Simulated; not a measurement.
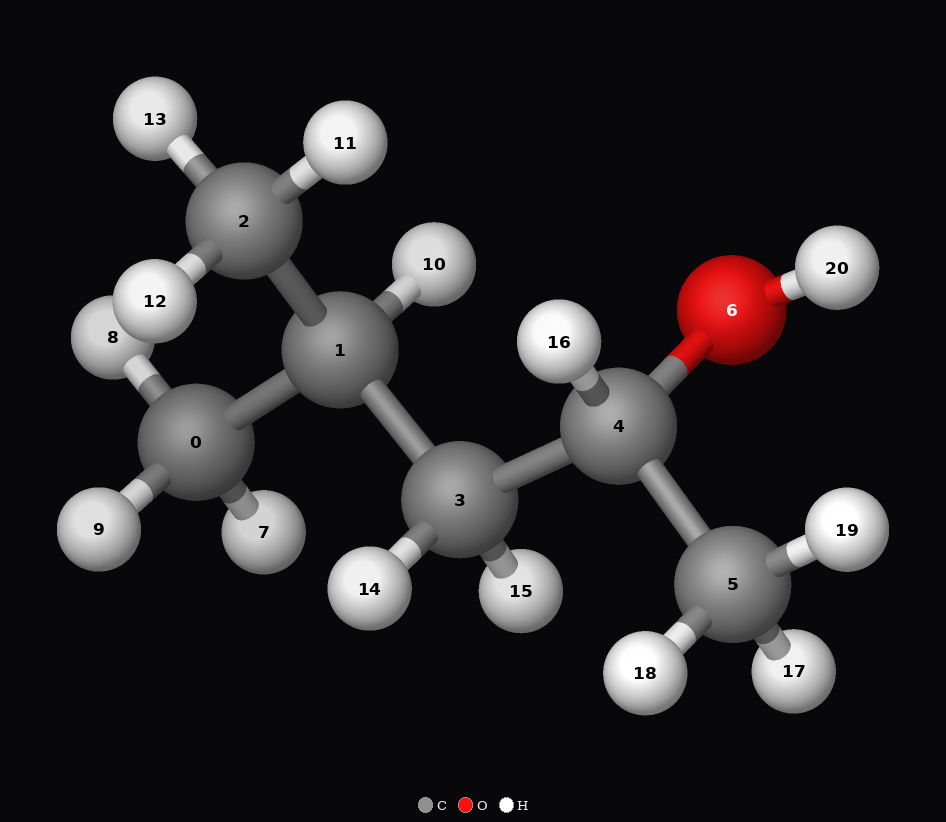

The picture shows the input geometry. Atoms are numbered from 0, in the order of the input.

The calculation was set up as follows.

```yaml
crystal:
  periodic: [false, false, false]
  atoms:
    - {symbol: C, position_ang: [0.504190, -2.388537, -0.508701]}
    - {symbol: C, position_ang: [0.758679, -0.921959, -0.193176]}
    - {symbol: C, position_ang: [1.512848, -0.251136, -1.332064]}
    - {symbol: C, position_ang: [-0.560176, -0.221812, 0.120834]}
    - {symbol: C, position_ang: [-0.440613, 1.226452, 0.551601]}
    - {symbol: C, position_ang: [-1.793217, 1.829911, 0.876226]}
    - {symbol: O, position_ang: [0.418420, 1.256178, 1.682426]}
    - {symbol: H, position_ang: [-0.013327, -2.889046, 0.314031]}
    - {symbol: H, position_ang: [1.439948, -2.923101, -0.691261]}
    - {symbol: H, position_ang: [-0.116964, -2.492854, -1.404778]}
    - {symbol: H, position_ang: [1.380801, -0.865131, 0.706265]}
    - {symbol: H, position_ang: [1.793022, 0.775371, -1.087047]}
    - {symbol: H, position_ang: [0.905450, -0.228008, -2.243512]}
    - {symbol: H, position_ang: [2.432293, -0.795486, -1.562303]}
    - {symbol: H, position_ang: [-1.211886, -0.264544, -0.760817]}
    - {symbol: H, position_ang: [-1.074077, -0.769043, 0.920124]}
    - {symbol: H, position_ang: [0.013632, 1.805593, -0.266545]}
    - {symbol: H, position_ang: [-2.271791, 1.274649, 1.686913]}
    - {symbol: H, position_ang: [-2.450612, 1.807338, 0.003399]}
    - {symbol: H, position_ang: [-1.693927, 2.874282, 1.187875]}
    - {symbol: H, position_ang: [0.467327, 2.160862, 2.000491]}
basis:
  gaussian: {orbitals: "6-31G*"}
hamiltonian: {xc: {name: r2SCAN}, dispersion: rvv10}
md: {timestep: 1 fs, n_steps: 30, ensemble: nve, temperature: 1500, initial_velocities: maxwell_boltzmann, seed: 130}
```

Command:

```sh
dft run in.yaml --threads 2 --pin off --events-out ev --progress --plain --max-ram 32768MiB --backend cpu
```

Output (its end):

```
mean field -8487.41424790 eV, -311.9067206343 hartree, gradient 9.1e-6 eV, S^2 0.000000; 0 other end points of the search recorded, 0 dependent functions left out
the calculation of the forces begins
reference -8487.41425664 eV, -311.9067209553 hartree; 29, 29 occupied and 104, 104 virtual orbitals, 1761 factors
1761 factors; their error is unknown
mean field -8487.41424790 eV, -311.9067206343 hartree, gradient 1.0e-5 eV, S^2 0.000000; 1 other end points of the search recorded, 0 dependent functions left out
the calculation of the forces begins
reference -8487.41425664 eV, -311.9067209553 hartree; 29, 29 occupied and 104, 104 virtual orbitals, 1761 factors
md step    30: t =    30.00 fs  T =   465.7 K  F+E_penalty+E_count = -8487.41424790 eV  E_kin = 1.143786 eV  conserved = -8486.27046175 eV  (49 SCF iters)
Total energy: -8487.41425664 eV, -311.9067209553 hartree
Atom 0 at     0.661089    -2.395548    -0.423283 Å, force    -2.072605     1.791597    -4.744070 eV/Å
Atom 1 at     0.696584    -0.883946    -0.323233 Å, force    -0.033315    -1.638222     2.315950 eV/Å
Atom 2 at     1.489193    -0.423642    -1.418841 Å, force     4.768571     0.190778     1.134193 eV/Å
Atom 3 at    -0.531771    -0.137155    -0.043922 Å, force    -4.565758    -1.935312     0.679392 eV/Å
Atom 4 at    -0.483425     1.229803     0.562607 Å, force     0.536725     3.281061     1.111126 eV/Å
Atom 5 at    -1.833177     1.918033     1.021307 Å, force     0.993684     0.270556     1.867922 eV/Å
Atom 6 at     0.392819     1.213804     1.724984 Å, force    -0.063888    -0.697689    -0.169097 eV/Å
Atom 7 at    -0.081855    -2.846977     0.104339 Å, force    -2.218803    -1.559601     1.955286 eV/Å
Atom 8 at     1.590194    -2.698684    -0.184318 Å, force     3.348081    -1.586757     1.113641 eV/Å
Atom 9 at     0.523266    -2.673572    -1.532017 Å, force    -0.058679     0.070470     1.316057 eV/Å
Atom 10 at     1.117479    -0.803285     0.670739 Å, force     1.509198     0.704942     0.236393 eV/Å
Atom 11 at     1.643587     0.614390    -1.282131 Å, force     0.897364     1.530906    -0.033006 eV/Å
Atom 12 at     1.027693    -0.507227    -2.325088 Å, force    -1.444001    -0.741537    -2.834037 eV/Å
Atom 13 at     2.521527    -1.002817    -1.415805 Å, force    -1.786464     1.327340    -0.367227 eV/Å
Atom 14 at    -1.354451    -0.308770    -0.859476 Å, force     1.201962     0.926340     1.038673 eV/Å
Atom 15 at    -0.960454    -0.720775     0.855598 Å, force     0.046082     0.566394    -1.066069 eV/Å
Atom 16 at    -0.043326     2.112759    -0.054497 Å, force    -0.555552    -1.763858    -0.179423 eV/Å
Atom 17 at    -2.350475     1.817031     2.054393 Å, force     0.658155    -1.750170    -1.534701 eV/Å
Atom 18 at    -2.514481     1.841445     0.195330 Å, force    -0.801768     0.719578    -0.312648 eV/Å
Atom 19 at    -1.455343     2.917314     1.312953 Å, force    -0.491811     0.496288    -1.349920 eV/Å
Atom 20 at     0.142903     1.990016     2.256545 Å, force     0.132822    -0.203103    -0.178435 eV/Å
Dipole moment:    -0.228582     0.232027     0.028040 e Å
```

The run converged.

The calculation behind this (21 atoms in its input) took 4.8 min of wall time on 2 threads of AMD EPYC 7R13. The host was shared with other jobs. The program was a development build.
